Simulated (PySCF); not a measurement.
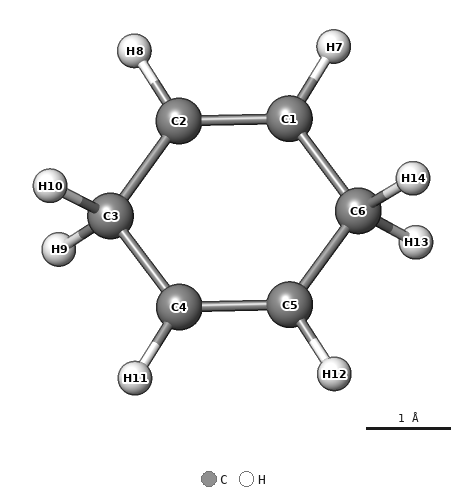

Figure 1. The structure as given in the input (ball-and-stick view, seen at a tilt; atoms are numbered from 1 in the order of the input).

**NMR shielding calculation of C6H8**

The run: NMR shielding calculation of C6H8 (1,4-cyclohexadiene), SMILES C1=CCC=CC1. Method and program: GIAO KT3/pcSseg-2 NMR shielding, non-relativistic, gas phase (PySCF 2.14.0).

The geometry comes from this level: PBE0-D3(BJ)/def2-TZVP. Figures and captions count atoms from 1; the log counts them from 0 in places.

Input file
```
{"job": {"kind": "nmr", "xc": "KT3", "basis": "pcSseg-2", "pop": false}, "charge": 0, "multiplicity": 1}
C     -0.124447     1.379170     0.260913
C      0.965942     0.958548    -0.366916
C      1.226357    -0.474121    -0.699077
C      0.117607    -1.380112    -0.274192
C     -0.973742    -0.959560     0.351905
C     -1.219285     0.468965     0.712157
H     -0.247626     2.438784     0.465942
H      1.722035     1.679100    -0.665254
H      2.170568    -0.797947    -0.238209
H      1.400389    -0.580513    -1.779234
H      0.228218    -2.435998    -0.503848
H     -1.741427    -1.676888     0.627553
H     -1.352687     0.559661     1.799933
H     -2.178853     0.801183     0.291844
```

The first line tells a small driver script what to run in PySCF; the rest is the geometry in Å.

Hardware: 1 CPU thread, shared host.

Launched with:
```bash
OMP_NUM_THREADS=1 python <driver script> task.json out
```

The program's output
```
coarse grid: 11480 points
cycle   1  E = -237.2724008531  dE =  6.165e-01  |g| = 5.508e-01  |ddm| = 3.028e+00
cycle   2  E = -237.1486034644  dE =  1.238e-01  |g| = 8.671e-01  |ddm| = 1.237e+00
cycle   3  E = -237.3596713055  dE = -2.111e-01  |g| = 8.036e-02  |ddm| = 7.907e-01
cycle   4  E = -237.3611188743  dE = -1.448e-03  |g| = 8.242e-03  |ddm| = 8.544e-02
cycle   5  E = -237.3611333425  dE = -1.447e-05  |g| = 1.620e-03  |ddm| = 1.482e-02
cycle   6  E = -237.3611338506  dE = -5.081e-07  |g| = 8.915e-04  |ddm| = 2.147e-03
final grid: 110224 points
cycle   7  E = -237.3714464892  dE = -3.736e-04  |g| = 2.986e-03  |ddm| = 3.256e-01
cycle   8  E = -237.3714469485  dE = -4.593e-07  |g| = 1.370e-03  |ddm| = 4.301e-03
cycle   9  E = -237.3714467145  dE =  2.340e-07  |g| = 1.658e-03  |ddm| = 2.291e-03
cycle  10  E = -237.3714473993  dE = -6.848e-07  |g| = 3.728e-04  |ddm| = 1.274e-03
cycle  11  E = -237.3714474320  dE = -3.264e-08  |g| = 1.300e-04  |ddm| = 3.464e-04
cycle  12  E = -237.3714474359  dE = -3.964e-09  |g| = 4.306e-05  |ddm| = 1.111e-04
cycle  13  E = -237.3714474364  dE = -4.442e-10  |g| = 1.748e-05  |ddm| = 4.109e-05
```

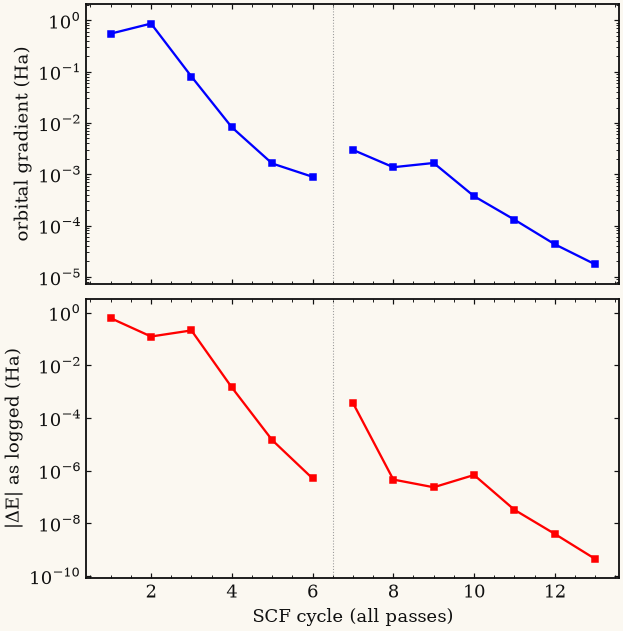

Figure 2. Convergence of the self-consistent field: orbital gradient and size of the energy change against the SCF cycle. The dotted line marks the change from a coarse to the final integration grid. The first 6 cycles use a coarse grid, the final grid takes over at cycle 7, and the field converges after 13 cycles in all.

```
converged SCF energy = -237.3714474364

GIAO shielding tensors (ppm)
atom      isotropic    diamagn.    paramagn.     s11        s22        s33       span
  0 C       56.668     255.691    -199.023    -48.532     64.507    154.028    202.561
  1 C       56.668     255.682    -199.015    -48.519     64.460    154.062    202.580
  2 C      150.693     240.707     -90.014    129.322    160.828    161.929     32.607
  3 C       56.673     255.675    -199.002    -48.511     64.467    154.062    202.573
  4 C       56.680     255.679    -198.999    -48.515     64.519    154.037    202.552
  5 C      150.711     240.703     -89.992    129.381    160.813    161.940     32.559
  6 H       25.749      30.011      -4.262     24.279     25.185     27.784      3.506
  7 H       25.752      30.013      -4.261     24.279     25.189     27.787      3.508
  8 H       28.545      28.681      -0.136     25.170     27.025     33.441      8.271
  9 H       28.566      28.666      -0.100     25.139     27.120     33.438      8.299
 10 H       25.752      30.002      -4.250     24.280     25.189     27.788      3.508
 11 H       25.750      30.004      -4.253     24.279     25.187     27.785      3.507
 12 H       28.538      28.697      -0.159     25.157     27.005     33.451      8.294
 13 H       28.576      28.658      -0.081     25.150     27.144     33.434      8.284
```

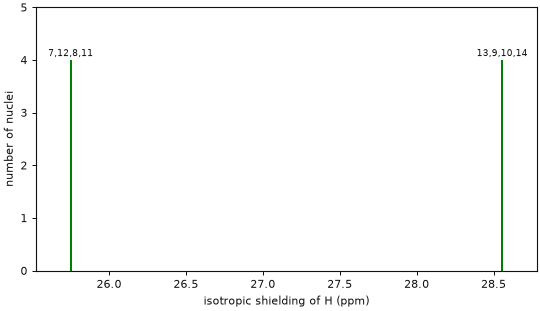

Figure 3. Isotropic shieldings of the hydrogen nuclei in this fixed geometry, labelled by atom number; shielding grows to the right, so chemical shift grows to the left. The least shielded is H7 (25.7 ppm), the most shielded H14 (28.6 ppm).

Key numbers

```csv
quantity,value
outcome,converged
total energy,−237.371447 hartree
HOMO,−5.61 eV
LUMO,−0.68 eV
dipole moment,0.01 D
"isotropic shielding, C",56.7 to 150.7 ppm
"isotropic shielding, H",25.7 to 28.6 ppm
wall time,65 s
peak memory,0.99 GiB
```

Hardware used: one thread of Arm Neoverse V1. The machine was shared with other jobs.
